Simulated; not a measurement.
Single-point calculation, with input and output: PaAgSe₂ (part 1 of 2)

- system: PaAgSe₂ (R-3m, 4 atoms in the cell)
- method: DFT PBE+U, scalar-relativistic, plane waves, PAW, Ueff = 3 eV on Pa f, spin-polarised

The structure was built on a prototype by a generator; it need not be a known phase. It belongs to a series of runs on one base structure; here: from atoms, symmetry kept, no search for lower states. Figures and captions count atoms from 1; the log counts them from 0 in places.

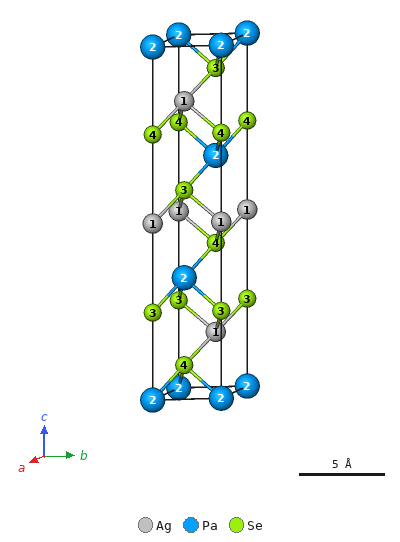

*The structure (ball-and-stick view of the cell 3 times as large as that of the calculation, set on its symmetry axes, seen slightly off an axis; atoms are numbered from 1 in the order of the input).*

### Key numbers

- outcome: converged
- space group (tolerance 0.01 Å): R-3m (166)
- electrons treated: 64
- free energy: −32177.9506 eV
- Fermi energy: 12.448 eV
- gap on the k-point mesh: none (metallic)
- net moment of the cell: 1.92 μB
- integrated absolute moment: 2.15 μB
- pressure: 0.85 GPa
- largest force (length of the vector): 0.002 eV/Å
- hardware: 2 threads of Arm Neoverse V1, 24 GiB of memory available, shared host
- wall time: 24 s (CPU time 46 s)
- peak memory: 0.64 GiB

### Notes

Spin–orbit coupling is left out, which matters for Pa.

### The input
```yaml
crystal:
  lattice:
    - [2.035685319, 1.1753034669, 7.0505333016]
    - [-2.035685319, 1.1753034669, 7.0505333016]
    - [0.0, -2.3506069338, 7.0505333016]
  atoms:
    - { symbol: Ag, position: [0.5, 0.5, 0.5] }
    - { symbol: Pa, position: [0.0, 0.0, 0.0], spin: 1.26 }
    - { symbol: Se, position: [0.2477439573, 0.2477439573, 0.2477439573] }
    - { symbol: Se, position: [0.7522560427, 0.7522560427, 0.7522560427] }
basis:
  ecutwfc: 420
  ecutrho_ratio: 4
kpoints:
  mp_grid: { grid: [6, 6, 6] }
hamiltonian:
  xc: pbe
  hubbard: { sites: [{ species: Pa, l: f, u_eff: 3.0 }] }
scf:
  occupations: { method: gaussian, width: 0.05 }
  lower_state_search: "off"
output:
  forces: true
  stress: true
  eigenvalues: true
  populations: true
  hubbard: { sites: [{ species: Pa, l: f }] }
magnetization:
  spin_polarized: true
```

Command:
```bash
dft run input.yaml --threads 2 --pin off --max-ram 3072MiB --backend cpu --events-out ev --progress --plain --runs-dir out
```

### What the program printed
```
basis.fft_grid_basis auto: the FFT boxes are laid along the combinations [[1, 0, -1], [0, 1, -1], [0, 0, 1]] of the cell's own vectors, 4.071, 4.071 and 7.432 Å long. The dense box has 30×30×50 points. Along the cell's own vectors, as sized, it would have 50×50×50, 2.78 times as many. Of the 12 symmetry operations that the crystal satisfies within crystal.symmetry.tolerance (time reversal apart; of a slab, those that keep its plane) the dense box along the cell's own vectors carries 12, and the one as laid loses 8 of those. basis.fft_grid_basis: typed keeps the cell's own vectors: state it where this run's energies or levels are differenced outside the engine with another run's, or held beside a run that keeps those vectors.
Ag: projections on atomic orbitals take those of the free atom [Ar 3d10] 4s2 4p6 4d10 5s1, of charge +0.00 (hamiltonian.pseudopotentials.projection_atoms); the dataset's partial waves leave at most 1.2e-5 of an orbital's norm unspanned inside its sphere
Pa: projections on atomic orbitals take those of the free atom [Xe 4f14 5d10] 5f2 6s2 6p6 6d1 7s2, of charge +0.00 (hamiltonian.pseudopotentials.projection_atoms); the dataset's partial waves leave at most 6.5e-5 of an orbital's norm unspanned inside its sphere
Se: projections on atomic orbitals take those of the free atom [Ar] 3d10 4s2 4p4, of charge +0.00 (hamiltonian.pseudopotentials.projection_atoms); the dataset's partial waves leave at most 2.3e-6 of an orbital's norm unspanned inside its sphere
band count auto-derived: 42, from the close of a first SCF at 40 (N_el = 64.0; filled up to band 32; 40 by the electrons, moments and atoms)
Engine: dft, aarch64-unknown-linux-gnu
Pseudopotentials: kind: paw
Pseudopotential: Ag, paw, valence charge 19, recommended cutoff 420 eV (normal), Ag.paw
Pseudopotential: Pa, paw, valence charge 13, recommended cutoff 420 eV (normal), Pa.paw
Pseudopotential: Se, paw, valence charge 16, recommended cutoff 420 eV (normal), Se.paw
Functional definition: PBE
  parameter kappa = 0.804
  parameter beta = 0.06672455060314922
  exchange = pbe_x(kappa = kappa, mu = beta*pi^2/3)
  correlation = pbe_c(beta = beta)
Crystal: 4 atoms, lattice volume = 101.212 Å³
Basis set: ecut = 420 eV, 1967 PW (Γ), FFT grids on a1−a3, a2−a3, a3, exchange–correlation on 60×60×100 points (8 copies of the dense FFT grid, shifted against one another)
Bands: 40, of which v1, the nominal top of the filled ones, is band 32 counted from 1 (31 counted from 0)
Symmetry: 12 space group operations
Space group: R-3m (ITA 166), of the structure as read, at distance tolerance 4.7e-5 Å
Magnetic group: BNS 166.97 (UNI 1327), of the structure as read, at distance tolerance 4.7e-5 Å
k-points: 32 of 216
Non-local potential: Ag, projectors of the file, l = 0: 3, l = 1: 2, l = 2: 2, l = 3: 1
Non-local potential: Pa, projectors of the file, l = 0: 3, l = 1: 2, l = 2: 2, l = 3: 3
Non-local potential: Se, projectors of the file, l = 0: 2, l = 1: 2, l = 2: 3, l = 3: 1
PAW form: soft (Blöchl's): semilocal exchange-correlation on the pseudo side does not see the compensation charge
PAW one-centre angular grid: Ag, 590 points (default); XC on 64 Gauss nodes
PAW one-centre angular grid: Pa, 590 points (default); XC on 64 Gauss nodes
PAW one-centre angular grid: Se, 590 points (default); XC on 64 Gauss nodes
Initial density: superposition of atomic densities (chi_scale 0.1, normalization cell, long waves kept (reshape's long-wave potential 0.08 eV rms))
Starting moments: Σ|m| = 1.26 μB on 1 of 4 sites
Initial wavefunctions: pseudopotential atomic-orbital guess
Functional: x = pbe(κ = 0.804, μ = 0.2195149727645171), c = pbe(β = 0.06672455060314922)
SCF iter   1: F=—  HF=-32181.341596 eV  |F-HF|=—  |Δ(HF+E_count)|=         —  Δρ=1.42e-1 (↑1.42e-1 ↓4.56e-2)  dr2=9.62e1  dr2_m=3.91e0  M=3.305 μB ∫|m|=3.642 μB  β_m=1.00  ethr=3.10e-3  ⟨swp⟩=5.0  Hψ=7911  notcnv=0
preconditioner: auto → Kerker (q_TF=auto, 2.528 Å⁻¹)  [metal: Δε(μ)=0.008 eV  Ē_g=7.122 eV  σ=0.050 eV  W_gap=0.09  n_scr=28 (ndim 8)  ℏωp=21.5 eV  f_vac=0.000  D(μ)=16.39/eV (n_scr^D=270)]
spin=Collinear: Kerker preconditioning applied to the charge; magnetization (m = ρ↑ − ρ↓) channel mixes plain (no charge-response kernel on spin).
SCF iter   2: F=—  HF=-32177.896870 eV  |F-HF|=—  |Δ(HF+E_count)|=    3.44e0  Δρ=4.93e-2 (↑4.93e-2 ↓2.73e-2)  dr2=4.24e0  dr2_m=8.87e-1  M=1.572 μB ∫|m|=1.785 μB  β_m=0.30  ethr=3.10e-3  ⟨swp⟩=3.4  Hψ=5075  notcnv=0  defer=96
SCF iter   3: F=—  HF=-32177.809572 eV  |F-HF|=—  |Δ(HF+E_count)|=   8.73e-2  Δρ=3.09e-2 (↑3.09e-2 ↓1.86e-2)  dr2=2.78e0  dr2_m=3.51e-1  M=1.676 μB ∫|m|=1.877 μB  β_m=0.30  ethr=3.10e-3  ⟨swp⟩=2.3  Hψ=3513  notcnv=0  defer=91
SCF iter   4: F=—  HF=-32177.495972 eV  |F-HF|=—  |Δ(HF+E_count)|=   3.14e-1  Δρ=1.53e-2 (↑1.28e-2 ↓1.53e-2)  dr2=1.42e0  dr2_m=2.96e-2  M=1.988 μB ∫|m|=2.213 μB  β_m=1.00  ethr=3.10e-3  ⟨swp⟩=2.8  Hψ=5229  notcnv=0  defer=93
SCF iter   5: F=—  HF=-32177.525841 eV  |F-HF|=—  |Δ(HF+E_count)|=   2.99e-2  Δρ=5.10e-3 (↑5.10e-3 ↓4.90e-3)  dr2=2.34e-1  dr2_m=2.32e-3  M=1.969 μB ∫|m|=2.176 μB  β_m=0.30  ethr=2.22e-3  ⟨swp⟩=2.7  Hψ=3691  notcnv=0  defer=88
SCF iter   6: F=—  HF=-32177.565609 eV  |F-HF|=—  |Δ(HF+E_count)|=   3.98e-2  Δρ=3.93e-3 (↑3.93e-3 ↓3.02e-3)  dr2=3.72e-2  dr2_m=4.42e-3  M=1.939 μB ∫|m|=2.135 μB  β_m=0.30  ethr=3.65e-4  ⟨swp⟩=3.2  Hψ=3901  notcnv=0  defer=94
Mixer restart at iter 6: flushing history
spin-set hold released at iteration 6 (site moments contracting): the magnetisation degrees of freedom join the quasi-Newton model from the next iteration; the mixer history was flushed
SCF iter   7: F=—  HF=-32177.601799 eV  |F-HF|=—  |Δ(HF+E_count)|=   3.62e-2  Δρ=3.94e-3 (↑3.94e-3 ↓2.12e-3)  dr2=3.24e-2  dr2_m=2.98e-3  M=1.966 μB ∫|m|=2.171 μB  β_m=0.65  ethr=5.82e-5  ⟨swp⟩=2.1  Hψ=2973  notcnv=0  defer=96
SCF iter   8: F=—  HF=-32177.668392 eV  |F-HF|=—  |Δ(HF+E_count)|=   6.66e-2  Δρ=6.60e-3 (↑6.60e-3 ↓1.15e-3)  dr2=3.80e-2  dr2_m=9.88e-3  M=1.981 μB ∫|m|=2.198 μB  β_m=0.82  ethr=5.06e-5  ⟨swp⟩=3.3  Hψ=4244  notcnv=0  defer=95
SCF iter   9: F=—  HF=-32177.798188 eV  |F-HF|=—  |Δ(HF+E_count)|=   1.30e-1  Δρ=8.12e-3 (↑8.12e-3 ↓8.20e-4)  dr2=4.61e-2  dr2_m=1.58e-2  M=1.943 μB ∫|m|=2.179 μB  β_m=0.15  ethr=5.06e-5  ⟨swp⟩=3.1  Hψ=4423  notcnv=0  defer=99
SCF iter  10: F=—  HF=-32177.855084 eV  |F-HF|=—  |Δ(HF+E_count)|=   5.69e-2  Δρ=5.35e-3 (↑5.35e-3 ↓1.61e-3)  dr2=2.44e-2  dr2_m=7.14e-3  M=1.880 μB ∫|m|=2.103 μB  β_m=0.27  ethr=5.06e-5  ⟨swp⟩=3.2  Hψ=4097  notcnv=0  defer=100
SCF iter  11: F=—  HF=-32177.914455 eV  |F-HF|=—  |Δ(HF+E_count)|=   5.94e-2  Δρ=3.61e-3 (↑3.61e-3 ↓1.58e-3)  dr2=2.79e-2  dr2_m=1.99e-3  M=1.905 μB ∫|m|=2.124 μB  β_m=0.58  ethr=3.82e-5  ⟨swp⟩=3.4  Hψ=4746  notcnv=0  defer=96
SCF iter  12: F=—  HF=-32177.831077 eV  |F-HF|=—  |Δ(HF+E_count)|=   8.34e-2  Δρ=7.82e-3 (↑7.82e-3 ↓9.52e-4)  dr2=5.80e-2  dr2_m=1.35e-2  M=1.965 μB ∫|m|=2.187 μB  β_m=0.98  ethr=3.82e-5  ⟨swp⟩=4.3  Hψ=5688  notcnv=0  defer=130  recentre
SCF iter  13: F=—  HF=-32177.938080 eV  |F-HF|=—  |Δ(HF+E_count)|=   1.07e-1  Δρ=2.62e-3 (↑2.62e-3 ↓3.23e-4)  dr2=6.45e-3  dr2_m=1.48e-3  M=1.928 μB ∫|m|=2.159 μB  β_m=0.99  ethr=3.82e-5  ⟨swp⟩=3.2  Hψ=4945  notcnv=0  defer=135
SCF iter  14: F=—  HF=-32177.945372 eV  |F-HF|=—  |Δ(HF+E_count)|=   7.29e-3  Δρ=1.23e-3 (↑1.23e-3 ↓1.47e-4)  dr2=7.52e-4  dr2_m=3.64e-4  M=1.917 μB ∫|m|=2.149 μB  β_m=0.99  ethr=1.01e-5  ⟨swp⟩=3.3  Hψ=4267  notcnv=0  defer=135
SCF iter  15: F=—  HF=-32177.946925 eV  |F-HF|=—  |Δ(HF+E_count)|=   1.55e-3  Δρ=1.12e-3 (↑1.12e-3 ↓1.03e-4)  dr2=6.77e-4  dr2_m=2.97e-4  M=1.916 μB ∫|m|=2.146 μB  β_m=1.00  ethr=1.17e-6  ⟨swp⟩=2.1  Hψ=4400  notcnv=0  defer=137
SCF iter  16: F=—  HF=-32177.950158 eV  |F-HF|=—  |Δ(HF+E_count)|=   3.23e-3  Δρ=4.59e-4 (↑4.59e-4 ↓1.07e-4)  dr2=1.75e-4  dr2_m=5.04e-5  M=1.917 μB ∫|m|=2.147 μB  β_m=0.95  ethr=1.06e-6  ⟨swp⟩=2.4  Hψ=4661  notcnv=0  defer=137
SCF iter  17: F=—  HF=-32177.950627 eV  |F-HF|=—  |Δ(HF+E_count)|=   4.69e-4  Δρ=1.75e-4 (↑1.75e-4 ↓6.22e-5)  dr2=5.04e-5  dr2_m=6.56e-6  M=1.917 μB ∫|m|=2.148 μB  β_m=0.95  ethr=2.73e-7  ⟨swp⟩=2.3  Hψ=4344  notcnv=0  defer=137
SCF iter  18: F=—  HF=-32177.950636 eV  |F-HF|=—  |Δ(HF+E_count)|=   8.72e-6  Δρ=6.34e-5 (↑6.34e-5 ↓3.43e-5)  dr2=8.43e-6  dr2_m=7.15e-7  M=1.918 μB ∫|m|=2.148 μB  β_m=0.97  ethr=7.87e-8  ⟨swp⟩=2.0  Hψ=4571  notcnv=0  defer=145
SCF iter  19: F=—  HF=-32177.950640 eV  |F-HF|=—  |Δ(HF+E_count)|=   3.79e-6  Δρ=9.94e-6 (↑9.94e-6 ↓7.37e-6)  dr2=3.70e-7  dr2_m=1.27e-8  M=1.918 μB ∫|m|=2.149 μB  β_m=0.99  ethr=1.32e-8  ⟨swp⟩=2.1  Hψ=4192  notcnv=0  defer=145
SCF iter  20: F=—  HF=-32177.950640 eV  |F-HF|=—  |Δ(HF+E_count)|=   8.86e-7  Δρ=6.34e-6 (↑6.34e-6 ↓3.34e-6)  dr2=1.40e-7  dr2_m=6.85e-9  M=1.918 μB ∫|m|=2.149 μB  β_m=0.99  ethr=5.78e-10  ⟨swp⟩=2.5  Hψ=3662  notcnv=0  defer=145
SCF iter  21: F=-32177.950641 eV  HF=-32177.950641 eV  |F-HF|=1.93e-8  |Δ(HF+E_count)|=   4.49e-8  Δρ=2.87e-6 (↑2.87e-6 ↓1.18e-6)  dr2=3.65e-8  dr2_m=1.66e-9  M=1.918 μB ∫|m|=2.149 μB  ethr=1.56e-10  ⟨swp⟩=10.6  Hψ=9812  notcnv=0
SCF 1, on 40 bands, converged in 21 iterations: F = -32177.950641 eV; the run's SCF on all bands comes behind
  greatest PAW one-centre occupation: 1.000 electrons in one spin orbital (limit 2), on the Ag atom at site 0 (counted from 0), in its partial waves of l = 0
The result of the SCF on 40 bands, without a stress, told ahead of the SCF on all bands, whose result is the run's:
SCF converged after 21 iterations
Magnetization: 1.9177 μB (32.9589 up, 31.0411 down)
Absolute magnetization: 2.1460 μB (∫|ρ↑−ρ↓|, with the PAW one-centre terms)
Spin contamination: 0.0448 ħ² per cell (⟨S²⟩ above its minimum at these occupations)
Per-site moments (μB) at R_I (Å): [(-0.002537232101527658, 1.2002463101578804), (1.4702919446933471, 1.2238624176545696), (-0.03575007411682684, 1.2002463101578804), (-0.0357500741168268, 1.2002463101578806)]
Free energy (F): -32177.950641 eV
Harris-Foulkes:  -32177.950641 eV  (|F-HF|=1.93e-8)
Internal energy: -32177.948698 eV  (E = F + TS)
E sigma→0 (E₀):  -32177.949669 eV
Entropy (-TS):   -0.001943 eV (-0.486 meV/atom)
Fermi energy:    12.447614 eV
--- Per-component energies (eV) ---
  E_band       = -1018.710732
  E_kinetic    = 1011.138186
  E_local      = -8227.078461  (includes V_loc(G=0)·N_el)
  E_nonlocal   = -906.294116
  E_hartree    = 3897.888791
  E_xc         = -623.579439
  E_vxc        = -603.274050  (∫ρ·V_xc dr)
  E_hubbard    = 0.965467  (on-site DFT+U / exact-exchange correction)
  E_vhub       = -0.817320  (the Hubbard potential's part of the band-sum identity)
  E_paw        = -20195.247844  (= ΣΔE_a)
  E_vpaw       = -88.158350  (= ΣTr[D̂ρ^β])
  E_aug_tail   = -0.000857  (compensation charges beyond the density's cutoff)
  E_ewald      = -7135.740423
  E_smearing   = -0.001943  (= −TS)
  E_closure    = 0.000000  (closes the sum)
  Σ components = -32177.950641   (vs F -32177.950641, Δ=0.00e0)
--- Forces (eV/Å), atoms counted from 1 ---
  atom   1  Ag     0.00000000     0.00000000     0.00000000
  atom   2  Pa     0.00000000    -0.00000000     0.00000000
  atom   3  Se     0.00000000     0.00000000    -0.00231768
  atom   4  Se     0.00000000    -0.00000000     0.00231768
  max |Σ_I F_I| component: 1.05e-30 eV/Å
--- Band table (eV; the first three rows and the last of 64) ---
```
